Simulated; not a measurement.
# Ti2CCl2 MXene monolayer in a perpendicular field

What dipole does a perpendicular field induce in the Ti2CCl2 MXene monolayer? A positive field points along +c.

Program: an electronic-structure code. Level of theory: plane-wave DFT, PBE-D3(BJ), built-in PAW. Results are calculated unless marked as measured.

**1. The starting structure**

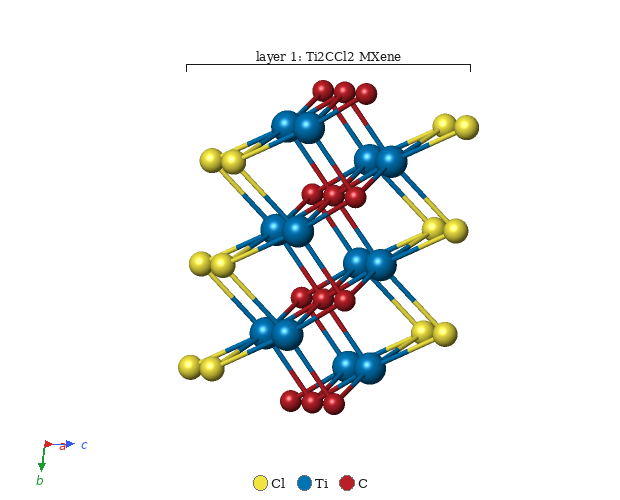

Start, viewed from the side, with the c axis across the page; chlorine yellow, titanium blue, carbon red. 2×3×1 cells are drawn. Some periodic images of atoms are drawn too.

The cell holds 5 atoms: 2 Cl, 2 Ti and 1 C. Cell: a = 3.100 Å, b = 3.100 Å, c = 42.622 Å, α = 90.0°, β = 90.0°, γ = 120.0°. Vacuum lies along c.

**2. Relaxation**

The starting cell is a guess, so the in-plane lattice and the atoms are relaxed first, with the slab cut off from its images along the normal.

Input file input.yaml:

```yaml
crystal:
  lattice:
    - [3.10024, 0.0, 0.0]
    - [-1.55012, 2.6848865978, 0.0]
    - [0.0, 0.0, 42.6216120045]
  atoms:
    - { symbol: Cl, position: [0.3333333333, 0.6666666667, 0.4317058679] }
    - { symbol: Ti, position: [0.6666666667, 0.3333333333, 0.4712992529], spin: 1.0 }
    - { symbol: C, position: [0.0, 0.0, 0.5] }
    - { symbol: Ti, position: [0.3333333333, 0.6666666667, 0.5287007471], spin: 1.0 }
    - { symbol: Cl, position: [0.6666666667, 0.3333333333, 0.5682941321] }
  periodic: [true, true, false]
magnetization:
  spin_polarized: true
kpoints:
  mp_grid: { grid: [12, 12, 1] }
hamiltonian:
  xc: pbe
  dispersion: d3bj
scf:
  occupations: { method: fermi_dirac, width: 0.05 }
  convergence: { dr2_threshold: 1.0e-09 }
relax:
  f_tol: 0.004
  max_steps: 90
  cell: {}
output:
  write_potential: true
  write_density: true
  volumetric_format: npy
```

Started as:

```console
dft run input.yaml --threads 2 --pin off --max-ram 3072MiB --backend cpu --events-out ev --progress --plain --runs-dir out
```

Numbers of over 12 decimals in the logs are rounded to 6 here.

Output:

```text
Warning: relax.cell: scf.convergence.dr2_threshold = 1e-9 eV is looser than the 1.9974160921e-10 eV advised for a relaxation that steers and ends on the stress (1e-10 eV for each atom of the cell: 5, times the square of relax.cell.stress_2d_tol = 0.05 N/m over 15.8 Å (the atoms' height at the walk's start and 5 Å past either face), 3.160e-2 GPa, over a crystal's default 0.05). What an SCF threshold leaves in a stress goes as its square root, and in the free energy as the threshold itself, and one threshold admits the most on a small cell: [figures from the program's tests cut] Set scf.convergence.dr2_threshold to 1.9974160921e-10 eV or tighter. [rest of the remark cut]
Engine: dft, x86_64-unknown-linux-gnu
Pseudopotentials: kind: paw
Pseudopotential: Cl, paw, valence charge 7, recommended cutoff 420 eV (normal), Cl.paw
Pseudopotential: Ti, paw, valence charge 12, recommended cutoff 420 eV (normal), Ti.paw
Pseudopotential: C, paw, valence charge 4, recommended cutoff 420 eV (normal), C.paw
Functional definition: PBE
  parameter kappa = 0.804
  parameter beta = 0.066725
  exchange = pbe_x(kappa = kappa, mu = beta*pi^2/3)
  correlation = pbe_c(beta = beta)
Crystal: 5 atoms, lattice volume = 354.773 Å³
Basis set: ecut = 420 eV, 6887 PW (Γ), exchange–correlation on 48×48×576 points (8 copies of the dense FFT grid, shifted against one another)
Bands: 27, of which v1, the nominal top of the filled ones, is band 21 counted from 1 (20 counted from 0)
Symmetry: 12 space group operations
Space group: P-3m1 (ITA 164), of the structure as read, at distance tolerance 7.1e-5 Å
Magnetic group: BNS 164.85 (UNI 1315), of the structure as read, at distance tolerance 7.1e-5 Å
k-points: 19 of 144
Non-local potential: Cl, projectors of the file, l = 0: 2, l = 1: 2, l = 2: 2
Non-local potential: Ti, projectors of the file, l = 0: 3, l = 1: 2, l = 2: 3, l = 3: 1
Non-local potential: C, projectors of the file, l = 0: 2, l = 1: 2, l = 2: 1
PAW form: soft (Blöchl's): semilocal exchange-correlation on the pseudo side does not see the compensation charge
PAW one-centre angular grid: Cl, 110 points (default); XC on 64 Gauss nodes
PAW one-centre angular grid: Ti, 590 points (default); XC on 64 Gauss nodes
PAW one-centre angular grid: C, 110 points (default); XC on 64 Gauss nodes
Initial density: superposition of atomic densities (neutral atoms: chi_scale 0, normalization atom)
Starting moments: Σ|m| = 2 μB on 2 of 5 sites
Initial wavefunctions: pseudopotential atomic-orbital guess
Functional: x = pbe(κ = 0.804, μ = 0.219515), c = pbe(β = 0.066725)
SCF iter   1: F=—  HF=-7422.328643 eV  |F-HF|=—  |Δ(HF+E_count)|=         —  Δρ=3.16e-2 (↑3.16e-2 ↓2.39e-2)  dr2=2.36e1  dr2_m=4.21e-1  M=0.638 μB ∫|m|=0.924 μB  β_m=0.30  ethr=3.10e-3  ⟨swp⟩=14.3  Hψ=7315  notcnv=0
Mixer restart at iter 1: flushing history
preconditioner: auto → LDOS  [metal: Δε(μ)=0.081 eV  Ē_g=9.034 eV  σ=0.050 eV  W_gap=0.38  n_scr=24 (ndim 8)  ℏωp=10.1 eV  f_vac=0.775  D(μ)=1.63/eV (n_scr^D=12)]
spin=Collinear: LDOS preconditioning applied to the charge; magnetization (m = ρ↑ − ρ↓) channel mixes plain (no charge-response kernel on spin).
SCF iter   2: F=—  HF=-7418.043646 eV  |F-HF|=—  |Δ(HF+E_count)|=    4.28e0  Δρ=1.57e-2 (↑1.57e-2 ↓1.04e-2)  dr2=4.40e0  dr2_m=2.16e-1  M=0.610 μB ∫|m|=0.833 μB  β_m=0.41  ethr=3.10e-3  ⟨swp⟩=4.3  Hψ=2702  notcnv=0  defer=24
SCF iter   3: F=—  HF=-7417.194450 eV  |F-HF|=—  |Δ(HF+E_count)|=   8.49e-1  Δρ=6.03e-3 (↑5.72e-3 ↓6.03e-3)  dr2=1.05e-1  dr2_m=6.76e-2  M=0.477 μB ∫|m|=0.639 μB  β_m=0.64  ethr=3.10e-3  ⟨swp⟩=3.1  Hψ=2323  notcnv=0  defer=19
SCF iter   4: F=—  HF=-7417.420215 eV  |F-HF|=—  |Δ(HF+E_count)|=         —  Δρ=5.43e-3 (↑5.43e-3 ↓1.92e-3)  dr2=1.19e-1  dr2_m=3.42e-2  M=0.120 μB ∫|m|=0.208 μB  β_m=0.64  ethr=2.51e-4  ⟨swp⟩=4.7  Hψ=3045  notcnv=0  defer=19
SCF iter   5: F=—  HF=-7417.401889 eV  |F-HF|=—  |Δ(HF+E_count)|=   1.83e-2  Δρ=1.30e-3 (↑9.77e-4 ↓1.30e-3)  dr2=4.71e-3  dr2_m=3.79e-3  M=0.063 μB ∫|m|=0.111 μB  β_m=0.74  ethr=2.51e-4  ⟨swp⟩=3.9  Hψ=2450  notcnv=0  defer=18
SCF iter   6: F=—  HF=-7417.403291 eV  |F-HF|=—  |Δ(HF+E_count)|=   1.40e-3  Δρ=6.43e-4 (↑6.43e-4 ↓4.75e-4)  dr2=1.31e-3  dr2_m=8.61e-4  M=0.031 μB ∫|m|=0.055 μB  β_m=0.78  ethr=1.12e-5  ⟨swp⟩=3.5  Hψ=2391  notcnv=0  defer=16
SCF iter   7: F=—  HF=-7417.403557 eV  |F-HF|=—  |Δ(HF+E_count)|=   2.67e-4  Δρ=2.28e-4 (↑2.28e-4 ↓2.26e-4)  dr2=4.52e-4  dr2_m=1.08e-4  M=0.012 μB ∫|m|=0.022 μB  β_m=0.70  ethr=3.11e-6  ⟨swp⟩=3.4  Hψ=2311  notcnv=0  defer=12
SCF iter   8: F=—  HF=-7417.403514 eV  |F-HF|=—  |Δ(HF+E_count)|=   4.38e-5  Δρ=5.25e-5 (↑4.95e-5 ↓5.25e-5)  dr2=5.56e-6  dr2_m=5.45e-6  M=0.003 μB ∫|m|=0.005 μB  β_m=0.85  ethr=1.08e-6  ⟨swp⟩=3.1  Hψ=2018  notcnv=0  defer=11
SCF iter   9: F=—  HF=-7417.403551 eV  |F-HF|=—  |Δ(HF+E_count)|=   3.74e-5  Δρ=1.82e-5 (↑1.82e-5 ↓1.38e-5)  dr2=2.93e-6  dr2_m=1.64e-7  M=0.001 μB ∫|m|=0.001 μB  β_m=0.72  ethr=1.32e-8  ⟨swp⟩=3.2  Hψ=2404  notcnv=0  defer=11
SCF iter  10: F=—  HF=-7417.403550 eV  |F-HF|=—  |Δ(HF+E_count)|=   5.79e-7  Δρ=6.76e-6 (↑6.76e-6 ↓4.21e-6)  dr2=1.93e-7  dr2_m=5.71e-8  M=0.000 μB ∫|m|=0.001 μB  β_m=0.86  ethr=6.97e-9  ⟨swp⟩=2.4  Hψ=1870  notcnv=0  defer=11
SCF iter  11: F=—  HF=-7417.403551 eV  |F-HF|=—  |Δ(HF+E_count)|=   6.33e-7  Δρ=2.20e-6 (↑2.20e-6 ↓1.81e-6)  dr2=1.98e-8  dr2_m=5.47e-9  M=0.000 μB ∫|m|=0.000 μB  β_m=0.79  ethr=4.60e-10  ⟨swp⟩=3.2  Hψ=2339  notcnv=0  defer=11
SCF iter  12: F=—  HF=-7417.403551 eV  |F-HF|=—  |Δ(HF+E_count)|=   8.37e-9  Δρ=4.50e-7 (↑4.50e-7 ↓4.23e-7)  dr2=5.89e-10  dr2_m=3.69e-10  M=0.000 μB ∫|m|=0.000 μB  β_m=0.83  ethr=4.72e-11  ⟨swp⟩=3.1  Hψ=2277  notcnv=0  defer=11
SCF iter  13: F=-7417.403551 eV  HF=-7417.403551 eV  |F-HF|=1.48e-9  |Δ(HF+E_count)|=   1.65e-8  Δρ=1.53e-7 (↑1.53e-7 ↓1.03e-7)  dr2=1.46e-10  dr2_m=2.38e-11  M=-0.000 μB ∫|m|=0.000 μB  ethr=1.40e-12  ⟨swp⟩=7.7  Hψ=8085  notcnv=0
WARN: the starting moments were not kept: the SCF closed with an absolute magnetisation of 1.1e-5 μB, where they sum to 2 μB in size (2 sites). That is at most 0.1 of that sum. Measured as dr2_m measures the in/out step, that magnetisation stands 1.8e-11 eV from none, at or under the dr2_threshold of 1.0e-9 eV: it is no larger than a step whose dr2_m would equal this threshold. The system may hold no moment; this SCF [...]
SCF 1 converged in 13 iterations: F = -7417.403551 eV  dr2 = 1.46e-10
  greatest PAW one-centre occupation: 0.999 electrons in one spin orbital (limit 2), on the Ti atom at site 3 (counted from 0), in its partial waves of l = 0
[...]
relax step   4: F+E_penalty+E_count = -7417.75151928 eV  Δ(F+E_penalty+E_count) = -1.917e-3 eV  max|allowed force component| = 1.163e-2 eV/Å  Δτ_max = 0.0125 Å  P = +0.094 N/m  Ω = 377.524 Å³  energy of the carried Pulay correction = -2.298e-3 eV  fix = [c, alpha, beta]  reactions: c +0.000 N/m  (8 SCF iters, accepted)
[...]
relax step   5: F+E_penalty+E_count = -7417.75151947 eV  Δ(F+E_penalty+E_count) = -1.889e-7 eV  max|allowed force component| = 6.859e-4 eV/Å  Δτ_max = 0.0009 Å  P = +0.011 N/m  Ω = 377.819 Å³  energy of the carried Pulay correction = -2.327e-3 eV  fix = [c, alpha, beta]  reactions: c +0.000 N/m  (7 SCF iters, accepted)
[...]
relax step   6: F+E_penalty+E_count = -7417.75473110 eV  Δ(F+E_penalty+E_count) = -3.212e-3 eV  max|allowed force component| = 4.506e-4 eV/Å  Δτ_max = 0.0000 Å  P = +0.070 N/m  Ω = 377.819 Å³  fix = [c, alpha, beta]  reactions: c +0.000 N/m  stress off target by 7.03e-2 N/m on what of the cell is left free  SCF on the basis re-selected at this cell (its energy is not comparable with the rows above)  (5 SCF iters)
[...]
relax step   7: F+E_penalty+E_count = -7417.75472217 eV  Δ(F+E_penalty+E_count) = +8.922e-6 eV  max|allowed force component| = 1.792e-4 eV/Å  Δτ_max = 0.0003 Å  P = +0.003 N/m  Ω = 378.021 Å³  energy of the carried Pulay correction = -1.963e-5 eV  fix = [c, alpha, beta]  reactions: c +0.000 N/m  (7 SCF iters, accepted)
iter 1 solved again at ethr=2.00e-8 eV; its pass at ethr=3.10e-3 eV (dr2=8.42e-6 eV) is discarded
SCF iter   1: F=—  HF=-7417.754602 eV  |F-HF|=—  |Δ(HF+E_count)|=         —  Δρ=4.41e-6 (↑4.41e-6 ↓4.41e-6)  dr2=6.95e-9  dr2_m=1.89e-11  M=-0.000 μB ∫|m|=0.000 μB  β_m=0.65  ethr=2.00e-8  ⟨swp⟩=7.9  Hψ=12876  notcnv=0
preconditioner: auto → LDOS  [metal: Δε(μ)=0.014 eV  Ē_g=8.311 eV  σ=0.050 eV  W_gap=0.07  n_scr=22 (ndim 8)  ℏωp=9.7 eV  f_vac=0.787  D(μ)=2.53/eV (n_scr^D=14)]
spin=Collinear: LDOS preconditioning applied to the charge; magnetization (m = ρ↑ − ρ↓) channel mixes plain (no charge-response kernel on spin).
SCF iter   2: F=—  HF=-7417.754709 eV  |F-HF|=—  |Δ(HF+E_count)|=   1.07e-4  Δρ=1.55e-6 (↑1.55e-6 ↓1.55e-6)  dr2=1.21e-9  dr2_m=8.53e-12  M=-0.000 μB ∫|m|=0.000 μB  β_m=0.59  ethr=1.66e-11  ⟨swp⟩=5.3  Hψ=3626  notcnv=0
SCF iter   3: F=—  HF=-7417.754736 eV  |F-HF|=—  |Δ(HF+E_count)|=   2.66e-5  Δρ=4.87e-7 (↑4.85e-7 ↓4.87e-7)  dr2=1.30e-10  dr2_m=3.01e-12  M=-0.000 μB ∫|m|=0.000 μB  β_m=0.63  ethr=2.88e-12  ⟨swp⟩=4.0  Hψ=2162  notcnv=0
SCF iter   4: F=-7417.754743 eV  HF=-7417.754743 eV  |F-HF|=6.38e-8  |Δ(HF+E_count)|=   6.86e-6  Δρ=4.12e-8 (↑4.12e-8 ↓2.70e-8)  dr2=9.97e-12  dr2_m=7.09e-13  M=-0.000 μB ∫|m|=0.000 μB  ethr=1.00e-12  ⟨swp⟩=11.7  Hψ=7943  notcnv=0
the starting moments were not kept: the SCF closed with an absolute magnetisation of 3.1e-6 μB, where they sum to 2 μB in size (2 sites). That is at most 0.1 of that sum. Measured as dr2_m measures the in/out step, that magnetisation stands 1.8e-12 eV from none, at or under the dr2_threshold of 1.0e-9 eV: it is no larger than a step whose dr2_m would equal this threshold.
SCF 8 converged in 4 iterations: F = -7417.754743 eV  dr2 = 9.97e-12
relax step   8: F+E_penalty+E_count = -7417.75474261 eV  Δ(F+E_penalty+E_count) = -2.044e-5 eV  max|allowed force component| = 1.813e-4 eV/Å  Δτ_max = 0.0000 Å  P = +0.003 N/m  Ω = 378.021 Å³  fix = [c, alpha, beta]  reactions: c +0.000 N/m  stress off target by 3.49e-3 N/m on what of the cell is left free  SCF on the basis re-selected at this cell (its energy is not comparable with the rows above)  (4 SCF iters)
basis re-selected at this cell: Δ(F+E_penalty+E_count) = -2.044e-5 eV, ΔP = +0.000 N/m vs the last step (what re-selecting the basis moved, of the pressure what is left beyond the Pulay correction that the steps carried, after the strain that the cell walked since its last selection, with what the two solves' SCF thresholds leave and, on support functions, any second-order correction that the steps lacked; it is no m [...]
WARN: The input density's exchange-correlation potential varies sharply where the density is thin. Do not read a vacuum level from v_tot or v_xc, or from such a field of the output density. On a cell that repeats whose density bears no net charge and no dipole along the vacuum's axis use v_es (v_loc + v_h of the components); under efield.dipole_correction with no amplitude use v_es + v_field, which holds any external [...]
SCF converged after 4 iterations
Magnetization: -0.0000 μB (21.0000 up, 21.0000 down)
Absolute magnetization: 0.0000 μB (∫|ρ↑−ρ↓|, with the PAW one-centre terms)
Spin contamination: 0.0000 ħ² per cell (⟨S²⟩ above its minimum at these occupations)
Per-site moments (μB) at R_I (Å): [(7.3314622239841256e-9, 1.029174), (-8.92610906554704e-7, 0.884135), (3.6568188295424167e-7, 0.884135), (-8.926109066379198e-7, 0.884135), (7.33146224848099e-9, 1.029174)]
Free energy (F): -7417.754743 eV
Harris-Foulkes:  -7417.754743 eV  (|F-HF|=6.38e-8)
Internal energy: -7417.735857 eV  (E = F + TS)
E sigma→0 (E₀):  -7417.745300 eV
Entropy (-TS):   -0.018885 eV (-3.777 meV/atom)
Fermi energy:    -4.555833 eV
--- Per-component energies (eV) ---
  E_band       = -994.894951
  E_kinetic    = 961.159178
  E_local      = -155515.361776  (includes V_loc(G=0)·N_el)
  E_nonlocal   = 97.080578
  E_hartree    = 77177.388810
  E_xc         = -461.051773
  E_vxc        = -552.780969  (∫ρ·V_xc dr)
  E_paw        = -3511.463869  (= ΣΔE_a)
  E_vpaw       = -339.770125  (= ΣTr[D̂ρ^β])
  E_aug_tail   = 0.000433  (compensation charges beyond the density's cutoff)
  E_ewald      = 73836.081850
  E_disp       = -1.569289  (pairwise vdW)
  E_smearing   = -0.018885  (= −TS)
  E_closure    = 0.000000  (closes the sum)
  Σ components = -7417.754743   (vs F -7417.754743, Δ=0.00e0)
--- Forces (eV/Å), atoms counted from 1 ---
  atom   1  Cl    -0.00000000     0.00000000     0.00015654
  atom   2  Ti     0.00000000    -0.00000000    -0.00018134
  atom   3  C      0.00000000     0.00000000     0.00000000
  atom   4  Ti     0.00000000     0.00000000     0.00018134
  atom   5  Cl     0.00000000    -0.00000000    -0.00015654
  max |Σ_I F_I| component: 2.31e-18 eV/Å
--- 2D stress c σ (N/m, compression-positive) ---
        0.003486      -0.000000      -0.000000
       -0.000000       0.003486      -0.000000
       -0.000000      -0.000000       0.000000
  P = ½ c Tr σ = 0.0035 N/m
--- Band table (eV; the first three rows and the last of 38) ---
  k-point 0 ↑: bands = [... 17 lower, -7.7481, -6.5800, -6.5800, -4.7044, -4.7044, -4.1152, -2.9896, -2.9896, ... 2 higher]
  k-point 1 ↑: bands = [... 17 lower, -7.6344, -6.9886, -6.7259, -4.7714, -4.5599, -4.0561, -3.0875, -2.9659, ... 2 higher]
  k-point 2 ↑: bands = [... 17 lower, -7.7114, -7.5873, -7.0054, -5.0964, -4.2280, -3.8891, -3.1736, -2.9054, ... 2 higher]
  k-point 18 ↓: bands = [... 17 lower, -8.4815, -8.4815, -7.3731, -4.0750, -3.7361, -3.7361, -2.5169, -2.4809, ... 2 higher]
  the weakly bound empty levels are not read free of the cell's end (no_gap_told)
--- Relaxed structure (6 steps of the walk, 6 accepted, 2 SCFs on fresh bases) ---
  F+E_penalty+E_count = -7417.75474261 eV   max|allowed force component| = 1.813e-4 eV/Å   (the final SCF, on the basis selected at the relaxed cell)
  cell:  # Å, volume = 378.0206 Å³
    - [3.200203, 0, 0]
    - [-1.600101, 2.771457, 0]
    - [0, 0, 42.6216120045]
  atoms:
    - { symbol: Cl, position: [0.333333, 0.666667, 0.435174] }
    - { symbol: Ti, position: [0.666667, 0.333333, 0.474511] }
    - { symbol: C, position: [0, 0, 0.5] }
    - { symbol: Ti, position: [0.333333, 0.666667, 0.525489] }
    - { symbol: Cl, position: [0.666667, 0.333333, 0.564826] }
```

Run time: 78 s. Hardware: 2 threads of AMD EPYC 7R13 (Zen 3), shared host; peak memory 0.9 GiB.

Relaxation path:

| step | energy less that of the first step (eV) | largest force component (eV/Å) | volume (Å³) |
| --- | --- | --- | --- |
| 1 | 0.0000 | 1.9964 | 354.77 |
| 2 | -0.3147 | 0.7180 | 377.56 |
| 3 | -0.3461 | 0.1372 | 376.02 |
| 4 | -0.3480 | 0.0116 | 377.52 |
| 5 | -0.3480 | 0.0007 | 377.82 |
| 6* | -0.3512 | 0.0005 | 377.82 |
| 7 | -0.3512 | 0.0002 | 378.02 |
| 8* | -0.3512 | 0.0002 | 378.02 |

Relaxation steps marked * repeat the geometry before them on a plane-wave basis chosen anew for their cell, so energy and pressure can jump there.

The run keeps the 12 symmetry operations that it works with, so distortions that break them were not tested.

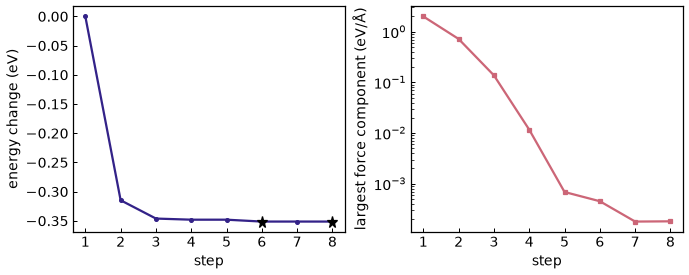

Energy and largest force along the relaxation. Stars mark steps on a basis chosen anew.

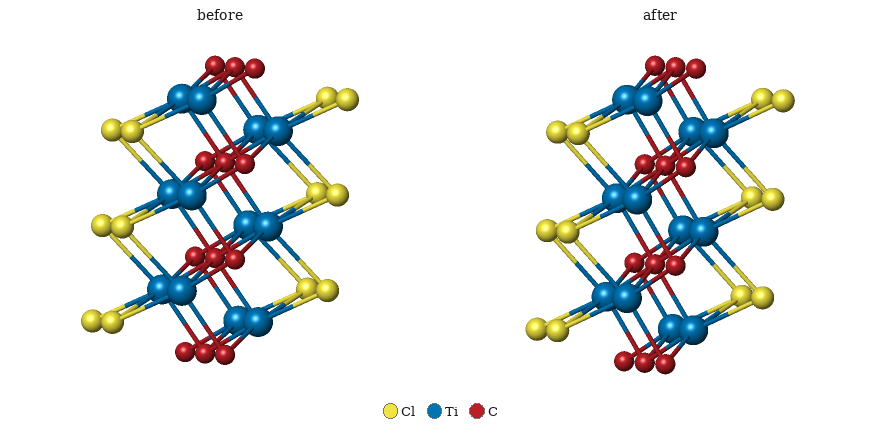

The structure before and after the relaxation, drawn at the same scale.

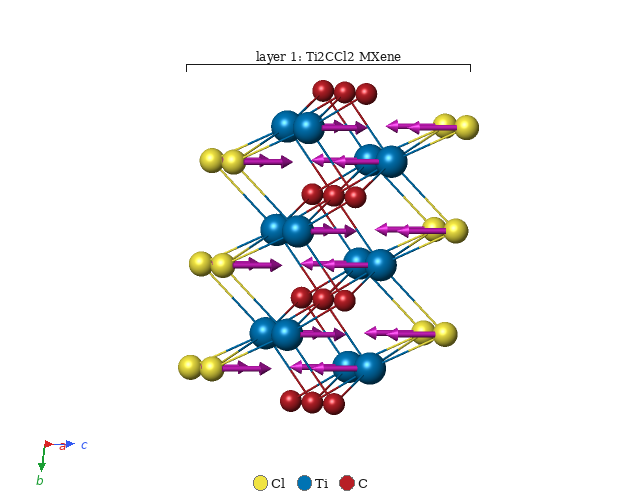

Displacements in the relaxation, exaggerated, measured against the changing cell; the longest in the cell stands for 0.15 Å. 2×3×1 cells are drawn. Some periodic images of atoms are drawn too.

| cell as run | before | after | change |
| --- | --- | --- | --- |
| a (Å) | 3.100 | 3.200 | +3.2 % |
| b (Å) | 3.100 | 3.200 | +3.2 % |

The atoms that moved most (Å, along periodic axes as changes of fractional coordinates times the final cell, across vacuum about the mean position):

| atom | dx | dy | dz | length |
| --- | --- | --- | --- | --- |
| Cl5 | 0.000 | 0.000 | -0.148 | 0.148 |
| Cl1 | 0.000 | 0.000 | 0.148 | 0.148 |
| Ti2 | 0.000 | 0.000 | 0.137 | 0.137 |
| Ti4 | 0.000 | 0.000 | -0.137 | 0.137 |

Final coordinates:

```xyz
5
Lattice="3.2002 0.0000 0.0000 -1.6001 2.7715 0.0000 0.0000 0.0000 42.6216" Properties=species:S:1:pos:R:3
Cl    0.0000    1.8476   18.5478
Ti    1.6001    0.9238   20.2244
C     0.0000    0.0000   21.3108
Ti    0.0000    1.8476   22.3972
Cl    1.6001    0.9238   24.0738
```

This step gave:

```
energy at zero smearing : -7417.7453 eV
```

The lattice constant a goes from 3.100 to 3.200 Å.

(Part 1 of 2 ends here.)

[Logs are printed without paths, hosts, clocks, repeated set-up lines and the standing remarks that a program may print on its own settings, such as how far it seeks lower states.]

[Hosts, paths, dates, database ids (printed as entryN), source tags and the programs' standing remarks are cut or masked in the printed files.]

[Maps of the electrostatic potential energy from the program leave out the sawtooth potential of an applied field or a dipole correction, so their vacuum need not be flat; planar profiles and work functions include it.]
